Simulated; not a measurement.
Am⁸⁹⁺ (Z = 95, 6 electrons); electrons: [He] 2s2 2p2 (open shells shared over both j by 2j + 1). Level of theory: Dirac Kohn-Sham, BLYP, spin-unpolarised, spherical densities, point nucleus. Computed with the in-house radial solver.

Wanted: the radial probability densities P² (large components) of 2p3/2 and 2p1/2.

2p1/2: outer maximum at 0.0319 bohr, ⟨r⟩ = 0.0418 bohr, 0 nodes, eigenvalue −33.66 keV; 2p3/2: outer maximum at 0.0408 bohr, ⟨r⟩ = 0.0518 bohr, 0 nodes, eigenvalue −28.80 keV.

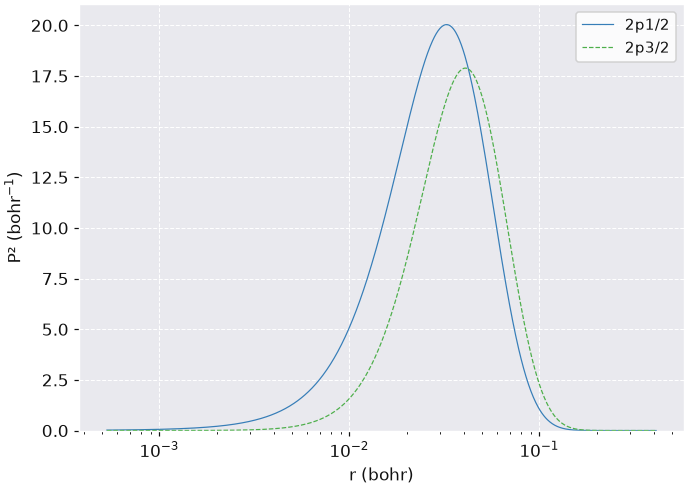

Time and hardware: the run behind this needed 0.07 s of wall time on one thread (processor not recorded).
